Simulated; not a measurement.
Dielectric-response calculation of ZrTiO₄

System: ZrTiO₄ (P2₁/m, 12 atoms in the cell).
Method: DFT, r2SCAN, plane waves, PAW, no spin polarisation.

The structure was built on a prototype by a generator; it need not be a known phase. The geometry comes from this level: r2SCAN. Figures and captions count atoms from 1; the log counts them from 0 in places.

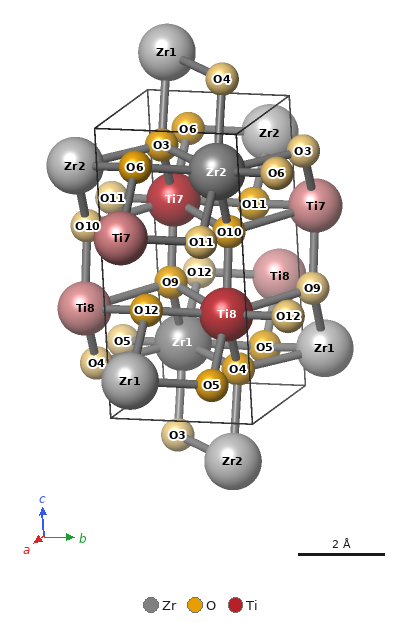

Figure 1. The input geometry (ball-and-stick view of the cell of the calculation, seen slightly off an axis; neighbours outside the cell are drawn fainter; atoms are numbered from 1 in the order of the input). An atom can appear more than once, as a periodic image.

Key numbers

| quantity | value |
| --- | --- |
| outcome | converged |
| space group (tolerance 0.01 Å) | P2₁/m (11) |
| electrons treated | 96 |
| free energy | −17968.2866 eV |
| Fermi energy | 9.724 eV |
| gap on the k-point mesh | 3.29 eV |
| ε∞ (xx, yy, zz) | 5.27, 6.17, 5.49 |
| Born charges (mean of the diagonal) | Zr1, Zr2 (5.34 e); Ti7, Ti8 (5.19 e); O3, O4 (−2.74 e); O9, O10 (−2.66 e); O5, O6 (−2.59 e); O11, O12 (−2.54 e) |
| hardware | 1 × NVIDIA H100 80GB HBM3, 2 threads of AMD EPYC (Zen 3), 1656 GiB of memory available, shared host |
| wall time | 2 min (CPU time 3.1 min) |
| peak memory | 3.7 GiB |

The input
```yaml
crystal:
  lattice:
    - [5.2752167814, 0.0, 0.5899627074]
    - [0.0, 3.4186563925, 0.0]
    - [0.805219849, 0.0, 7.3229169499]
  atoms:
    - { symbol: Zr, position: [0.2519015825, 0.25, 0.1672039057] }
    - { symbol: Zr, position: [0.7480984175, 0.75, 0.8327960943] }
    - { symbol: O, position: [0.4412288831, 0.25, 0.87331756] }
    - { symbol: O, position: [0.5587711169, 0.75, 0.12668244] }
    - { symbol: O, position: [0.0564751583, 0.75, 0.1364343477] }
    - { symbol: O, position: [0.9435248417, 0.25, 0.8635656523] }
    - { symbol: Ti, position: [0.2789215704, 0.25, 0.6635072834] }
    - { symbol: Ti, position: [0.7210784296, 0.75, 0.3364927166] }
    - { symbol: O, position: [0.4089857107, 0.25, 0.3957427958] }
    - { symbol: O, position: [0.5910142893, 0.75, 0.6042572042] }
    - { symbol: O, position: [0.1152993255, 0.75, 0.6379938513] }
    - { symbol: O, position: [0.8847006745, 0.25, 0.3620061487] }
kpoints:
  mp_grid: { grid: [4, 6, 4] }
hamiltonian:
  xc: r2scan
scf:
  occupations: { method: fixed }
dielectric: {}
```

The program's output
```
Engine: dft, x86_64-unknown-linux-gnu
Pseudopotentials: kind: paw
Pseudopotential: Zr, paw, valence charge 12, recommended cutoff 500 eV (meta_gga), Zr.paw
Pseudopotential: O, paw, valence charge 6, recommended cutoff 500 eV (meta_gga), O.paw
Pseudopotential: Ti, paw, valence charge 12, recommended cutoff 500 eV (meta_gga), Ti.paw
Functional definition: r2SCAN
  parameter k0 = 0.174
  parameter k1 = 0.065
  parameter a1 = 4.9479
  exchange = r2scan_x(k0 = k0, k1 = k1, a1 = a1)
  correlation = r2scan_c
Crystal: 12 atoms, lattice volume = 130.439 Å³
Basis set: ecut = 500 eV, 3311 PW (Γ), exchange–correlation on 160×120×216 points (64 copies of the dense FFT grid, shifted against one another)
Bands: 60, of which v1, the nominal top of the filled ones, is band 48 counted from 1 (47 counted from 0)
Symmetry: 4 space group operations
k-points: 52 of 96 (irreducible under 1 space group operation, time reversal used)
Non-local potential: Zr, projectors of the file, l = 0: 3, l = 1: 2, l = 2: 2, l = 3: 2
Non-local potential: O, projectors of the file, l = 0: 2, l = 1: 2, l = 2: 1
Non-local potential: Ti, projectors of the file, l = 0: 3, l = 1: 2, l = 2: 3, l = 3: 1
PAW form: soft (Blöchl's): semilocal exchange-correlation on the pseudo side does not see the compensation charge
PAW frozen core: Zr, regenerated for the run's functional (the file was generated under x = pbe(κ = 0.804, μ = 0.2195149727645171), c = pbe(β = 0.06672455060314922))
PAW frozen core: O, regenerated for the run's functional (the file was generated under x = pbe(κ = 0.804, μ = 0.2195149727645171), c = pbe(β = 0.06672455060314922))
PAW frozen core: Ti, regenerated for the run's functional (the file was generated under x = pbe(κ = 0.804, μ = 0.2195149727645171), c = pbe(β = 0.06672455060314922))
PAW one-centre angular grid: Zr, 590 points (default); XC on 160 Gauss nodes
PAW one-centre angular grid: O, 302 points (default); XC on 160 Gauss nodes
PAW one-centre angular grid: Ti, 590 points (default); XC on 160 Gauss nodes
Initial density: superposition of atomic densities (neutral atoms: chi_scale 0, normalization atom), corrected by the library's trained network
Initial wavefunctions: pseudopotential atomic-orbital guess
Functional: x = r2scan, c = r2scan; τ floored in thin density (d = 2e-4 eV/Å³)
SCF iter   1: F=—  HF=-17968.090137 eV  |F-HF|=—  |Δ(HF+E_count)|=         —  Δρ=2.11e-2  dr2=6.90e-1  dr2_τ=7.77e-1  ethr=1.77e-3  ⟨swp⟩=4.0  Hψ=10818  notcnv=0  defer=415
preconditioner: auto → Resta (q_TF=auto, 2.592 Å⁻¹)  ε∞=4.8  [insulator: Δε(μ)=3.760 eV  Ē_g=14.509 eV  n_scr=40 (ndim 8)  ℏωp=28.3 eV  f_vac=0.021  ε∞_Penn≈4.8]
SCF iter   2: F=—  HF=-17968.295390 eV  |F-HF|=—  |Δ(HF+E_count)|=   2.05e-1  Δρ=1.06e-2  dr2=9.16e-2  dr2_τ=3.63e-2  ethr=7.18e-4  ⟨swp⟩=2.9  Hψ=6284  notcnv=0  defer=350
SCF iter   3: F=—  HF=-17968.286361 eV  |F-HF|=—  |Δ(HF+E_count)|=   9.03e-3  Δρ=4.21e-3  dr2=1.37e-2  dr2_τ=1.40e-3  ethr=9.54e-5  ⟨swp⟩=2.0  Hψ=4172  notcnv=0  defer=458
SCF iter   4: F=—  HF=-17968.286815 eV  |F-HF|=—  |Δ(HF+E_count)|=   4.54e-4  Δρ=1.40e-3  dr2=1.80e-3  dr2_τ=3.21e-4  ethr=1.43e-5  ⟨swp⟩=2.0  Hψ=4873  notcnv=0  defer=519
SCF iter   5: F=—  HF=-17968.286247 eV  |F-HF|=—  |Δ(HF+E_count)|=   5.68e-4  Δρ=3.72e-4  dr2=1.22e-4  dr2_τ=1.89e-5  ethr=1.88e-6  ⟨swp⟩=2.0  Hψ=4416  notcnv=0  defer=520
SCF iter   6: F=—  HF=-17968.286373 eV  |F-HF|=—  |Δ(HF+E_count)|=   1.26e-4  Δρ=1.69e-4  dr2=4.37e-5  dr2_τ=2.27e-6  ethr=1.27e-7  ⟨swp⟩=2.1  Hψ=4654  notcnv=0  defer=520
SCF iter   7: F=—  HF=-17968.286263 eV  |F-HF|=—  |Δ(HF+E_count)|=   1.10e-4  Δρ=3.80e-5  dr2=2.27e-6  dr2_τ=2.34e-7  ethr=4.56e-8  ⟨swp⟩=2.0  Hψ=4065  notcnv=0  defer=312
SCF iter   8: F=—  HF=-17968.286559 eV  |F-HF|=—  |Δ(HF+E_count)|=   2.96e-4  Δρ=1.61e-5  dr2=3.60e-7  dr2_τ=2.31e-8  ethr=2.36e-9  ⟨swp⟩=2.0  Hψ=5358  notcnv=0  defer=312
SCF iter   9: F=—  HF=-17968.286559 eV  |F-HF|=—  |Δ(HF+E_count)|=   1.02e-8  Δρ=8.93e-6  dr2=1.05e-7  dr2_τ=7.88e-9  ethr=3.75e-10  ⟨swp⟩=2.0  Hψ=4277  notcnv=0  defer=312
SCF iter  10: F=—  HF=-17968.286559 eV  |F-HF|=—  |Δ(HF+E_count)|=   1.16e-8  Δρ=1.57e-6  dr2=3.39e-9  dr2_τ=2.69e-10  ethr=1.10e-10  ⟨swp⟩=2.0  Hψ=4021  notcnv=0  defer=312
SCF iter  11: F=—  HF=-17968.286559 eV  |F-HF|=—  |Δ(HF+E_count)|=  3.78e-10  Δρ=3.83e-7  dr2=1.38e-10  dr2_τ=1.77e-11  ethr=3.53e-12  ⟨swp⟩=2.0  Hψ=4768  notcnv=0  defer=312
SCF iter  12: F=—  HF=-17968.286559 eV  |F-HF|=—  |Δ(HF+E_count)|=  5.09e-11  Δρ=2.93e-7  dr2=1.04e-10  dr2_τ=1.28e-11  ethr=1.00e-12  ⟨swp⟩=10.4  Hψ=9720  notcnv=0
SCF iter  13: F=-17968.286559 eV  HF=-17968.286559 eV  |F-HF|=0.00e0  |Δ(HF+E_count)|=    0.00e0  Δρ=3.67e-8  dr2=1.26e-12  dr2_τ=1.45e-13  ethr=1.00e-12  ⟨swp⟩=2.0  Hψ=4993  notcnv=0
SCF 1 converged in 13 iterations: F = -17968.286559 eV  dr2 = 1.26e-12
  greatest PAW one-centre occupation: 0.999 electrons in one spin orbital (limit 2), on the Ti atom at site 7 (counted from 0), in its partial waves of l = 0
the response reads at least the filled bands of the reference SCF and the lowest empty band at each k-point, and that SCF's band table does not vouch for those bands. The notice of the band table in this run's record says why
NSCF: frozen V_eff on 1 k-points
NSCF: frozen V_eff on 1 k-points
DFPT response loops at Γ: preconditioner auto → Resta (q_TF=auto, 2.592 Å⁻¹)  ε∞=4.3 (no band partly filled); β = 1.00, the filter's whole step (`scf.mixing.beta` (0.50) is not read by the response loops at its default; to damp them type it under 1.00, their step now; it binds the ground state too); Broyden in place of MSR1
── the response to a field inside a basis, on 4×6×4 k-points: an SCF that follows is theirs, and a resumed run solves both again ──
Bands: 49, of which v1, the nominal top of the filled ones, is band 48 counted from 1 (47 counted from 0)
k-points: 24 of 96
Initial density: handed on by an earlier stage of this run
Initial wavefunctions: pseudopotential atomic-orbital guess (no wavefunctions were taken with the density)
Eigensolver: Dense (24 Hₖ)
SCF iter   1: F=—  HF=-17967.990143 eV  |F-HF|=—  |Δ(HF+E_count)|=         —  Δρ=7.15e-4  dr2=1.37e-4  dr2_τ=2.25e-4  ethr=1.00e-1
preconditioner: auto → Resta (q_TF=auto, 2.592 Å⁻¹)  ε∞=5.8  [insulator: Δε(μ)=3.449 eV  Ē_g=12.914 eV  n_scr=40 (ndim 8)  ℏωp=28.3 eV  f_vac=0.023  ε∞_Penn≈5.8]
SCF iter   2: F=—  HF=-17967.990342 eV  |F-HF|=—  |Δ(HF+E_count)|=   2.00e-4  Δρ=3.84e-4  dr2=4.13e-5  dr2_τ=2.67e-5  ethr=1.42e-7
SCF iter   3: F=—  HF=-17967.990418 eV  |F-HF|=—  |Δ(HF+E_count)|=   7.56e-5  Δρ=9.97e-5  dr2=9.96e-6  dr2_τ=1.96e-6  ethr=4.30e-8
SCF iter   4: F=—  HF=-17967.990417 eV  |F-HF|=—  |Δ(HF+E_count)|=   5.65e-7  Δρ=2.50e-5  dr2=6.85e-7  dr2_τ=6.59e-8  ethr=1.04e-8
SCF iter   5: F=—  HF=-17967.990418 eV  |F-HF|=—  |Δ(HF+E_count)|=   1.08e-7  Δρ=1.52e-5  dr2=2.43e-7  dr2_τ=3.60e-8  ethr=7.13e-10
SCF iter   6: F=-17967.990418 eV  HF=-17967.990418 eV  |F-HF|=1.78e-10  |Δ(HF+E_count)|=   4.50e-9  Δρ=3.89e-6  dr2=1.37e-8  dr2_τ=3.91e-9  ethr=2.53e-10
SCF 1 converged in 6 iterations: F = -17967.990418 eV  dr2 = 1.37e-8
  greatest PAW one-centre occupation: 1.000 electrons in one spin orbital (limit 2), on the Ti atom at site 7 (counted from 0), in its partial waves of l = 0
DFPT response loops at Γ: preconditioner auto → Resta (q_TF=auto, 2.592 Å⁻¹)  ε∞=4.2 (no band partly filled); β = 1.00, the filter's whole step (`scf.mixing.beta` (0.50) is not read by the response loops at its default; to damp them type it under 1.00, their step now; it binds the ground state too); Broyden in place of MSR1
SCF converged after 13 iterations
Free energy (F): -17968.286559 eV
Harris-Foulkes:  -17968.286559 eV  (|F-HF|=0.00e0)
Internal energy: -17968.286559 eV  (E = F + TS)
E sigma→0 (E₀):  -17968.286559 eV
Fermi energy:    9.723877 eV
--- Per-component energies (eV) ---
  E_band       = -617.032138
  E_kinetic    = 2631.469924
  E_local      = -5513.732326  (includes V_loc(G=0)·N_el)
  E_nonlocal   = 532.888736
  E_hartree    = 1992.787052
  E_xc         = -1094.257315
  E_vxc        = -1546.465913  (∫ρ·V_xc dr)
  E_paw        = -9326.985564  (= ΣΔE_a)
  E_vpaw       = -804.349918  (= ΣTr[D̂ρ^β])
  E_aug_tail   = 0.008416  (compensation charges beyond the density's cutoff)
  E_vtau       = 97.574848  (kinetic-family band-sum trace: ∫τ·v_τ [+ j·A + Jᵃ·Aᵃ] dr)
  E_ewald      = -7189.373558
  E_core_change = -1.091925  (= ΣΔE_core)
  E_smearing   = -0.000000  (= −TS)
  E_closure    = -0.000000  (closes the sum)
  Σ components = -17968.286559   (vs F -17968.286559, Δ=0.00e0)
--- Band table (eV; the first three rows and the last of 52) ---
  k-point 0: bands = ["-48.9686", "-48.9626", "-39.1212", "-39.1058", "-24.2039", "-24.1975", "-24.1507", "-24.0916", "-24.0637", "-24.0496", "-16.8329", "-16.7668", "-16.6975", "-16.5211", "-16.3883", "-16.3531", "-9.1147", "-8.2452", "-7.6828", "-7.6731", "-7.3698", "-7.2777", "-7.1886", "-7.0940", "4.9133", "4.9729", "5.1631", "5.2631", "5.4976", "5.5408", "5.5693", "6.2953", "6.5110", "6.5112", "6.9787", "7.3125", "7.5828", "7.6597", "7.6992", "7.9588", "8.1131", "8.6068", "8.8032", "9.0805", "9.1772", "9.3071", "9.3663", "9.6895", "13.1150", "13.2140", "13.3450", "13.6790", "14.2645", "14.4911", "15.0833", "15.3599", "15.4539", "15.5164", "15.7432", "15.7506"]
  k-point 1: bands = ["-48.9686", "-48.9626", "-39.1212", "-39.1058", "-24.2037", "-24.1976", "-24.1503", "-24.0916", "-24.0637", "-24.0497", "-16.8326", "-16.7674", "-16.6975", "-16.5255", "-16.3883", "-16.3532", "-9.0030", "-8.3850", "-7.7952", "-7.5313", "-7.3695", "-7.2836", "-7.1707", "-7.0996", "4.7806", "4.8561", "5.1096", "5.2719", "5.3296", "5.5327", "5.9410", "6.0653", "6.5411", "6.9724", "7.1457", "7.2506", "7.4808", "7.5693", "7.8652", "8.0879", "8.0906", "8.4592", "8.8649", "9.0530", "9.1516", "9.1850", "9.2511", "9.5893", "13.1372", "13.3538", "13.4126", "13.7544", "14.2956", "14.5959", "15.1832", "15.2829", "15.3139", "15.4918", "15.6943", "15.7348"]
  k-point 2: bands = ["-48.9686", "-48.9626", "-39.1213", "-39.1058", "-24.2034", "-24.1978", "-24.1500", "-24.0916", "-24.0637", "-24.0497", "-16.8324", "-16.7681", "-16.6975", "-16.5300", "-16.3883", "-16.3532", "-8.7637", "-8.6560", "-7.8180", "-7.4757", "-7.3693", "-7.2893", "-7.1312", "-7.1267", "4.6729", "4.7277", "5.0897", "5.2813", "5.3075", "5.5241", "5.9554", "6.1086", "6.9351", "6.9650", "7.0891", "7.2126", "7.5181", "7.7964", "7.8894", "7.9485", "8.3198", "8.3401", "8.8448", "8.9167", "9.0150", "9.1496", "9.2547", "9.4590", "13.1441", "13.5019", "13.5151", "13.8130", "14.3973", "14.6658", "15.0645", "15.2435", "15.3550", "15.4785", "15.6545", "15.7292"]
  k-point 51: bands = ["-48.9580", "-48.9580", "-39.0810", "-39.0810", "-24.2224", "-24.2224", "-24.1699", "-24.1699", "-24.1103", "-24.1103", "-17.0857", "-17.0857", "-16.6229", "-16.6229", "-16.5536", "-16.5536", "-8.0560", "-8.0560", "-7.5052", "-7.5052", "-7.4086", "-7.4086", "-7.0417", "-7.0417", "5.2113", "5.2113", "5.4298", "5.4298", "5.8584", "5.8584", "6.0046", "6.0046", "6.5270", "6.5270", "6.9464", "6.9464", "7.8653", "7.8653", "7.9927", "7.9927", "8.2330", "8.2330", "8.4593", "8.4593", "9.1223", "9.1223", "9.2210", "9.2210", "13.2452", "13.2452", "13.6779", "13.6779", "13.8830", "13.8830", "14.5699", "14.5699", "15.3141", "15.3141", "15.8766", "15.8766"]
--- Dielectric response (ions clamped): 3 representative field directions + reference, inside a basis on a mesh of 96 k-points (Σ response iterations 21) ---
  ε∞ (high-frequency dielectric tensor):
        5.273478    -0.000000    -0.080140
       -0.000000     6.165088     0.000000
       -0.080140     0.000000     5.491486
  Born effective charges Z* (e; rows j = field, columns β = displacement):
    site 0:
         5.30359    0.00000    0.15260
         0.00000    5.42360    0.00000
         0.15904    0.00000    5.27999
    site 1:
         5.30359    0.00000    0.15260
         0.00000    5.42360    0.00000
         0.15904    0.00000    5.27999
    site 2:
        -2.42178   -0.00000   -0.36709
        -0.00000   -1.98781   -0.00000
        -0.29389   -0.00000   -3.81451
    site 3:
        -2.42178   -0.00000   -0.36709
        -0.00000   -1.98781   -0.00000
        -0.29389   -0.00000   -3.81451
    site 4:
        -2.69338    0.00000    0.41749
         0.00000   -3.50453   -0.00000
         0.28715   -0.00000   -1.56281
    site 5:
        -2.69338    0.00000    0.41749
         0.00000   -3.50453   -0.00000
         0.28715   -0.00000   -1.56281
    site 6:
         4.20227   -0.00000   -0.29234
        -0.00000    6.27531    0.00000
        -0.27326    0.00000    5.10065
    site 7:
         4.20227   -0.00000   -0.29234
        -0.00000    6.27531    0.00000
        -0.27326    0.00000    5.10065
    site 8:
        -2.08846   -0.00000   -0.30735
        -0.00000   -2.00844   -0.00000
        -0.20441   -0.00000   -3.87951
    site 9:
        -2.08846   -0.00000   -0.30735
        -0.00000   -2.00844   -0.00000
        -0.20441   -0.00000   -3.87951
    site 10:
        -2.30223    0.00000    0.39669
         0.00000   -4.19813   -0.00000
         0.32536   -0.00000   -1.12381
    site 11:
        -2.30223    0.00000    0.39669
         0.00000   -4.19813   -0.00000
         0.32536   -0.00000   -1.12381
  Z* charge neutrality: 1.520e-2 e pre-enforcement
  solved inside a basis spanned on kpoints, on 4×6×4 k-points, its susceptibility summed on 8×10×6: ε∞ is read to err by 2.7e-2, Z* by 2.4e-2 e (field_mesh: kpoints solves on kpoints); Z* is corrected for what the basis lacks
```

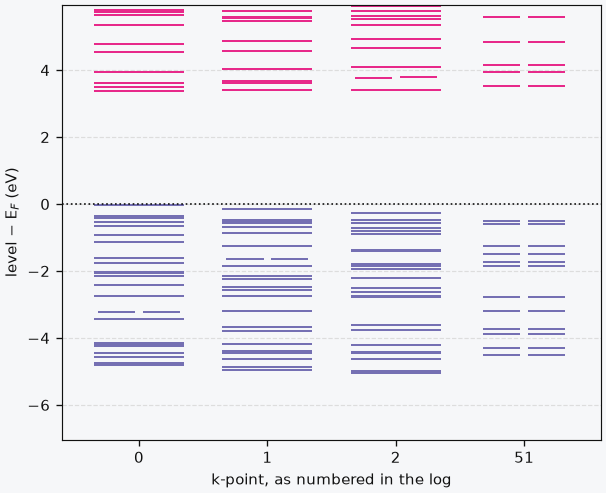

Figure 2. Kohn–Sham levels near the Fermi level (dotted) at the few k-points that the log prints; levels within 0.02 eV of each other stand side by side. Among these points the highest filled and lowest empty levels are 3.43 eV apart; the gap on the full mesh, 3.29 eV, has an edge at a point that isn't printed.
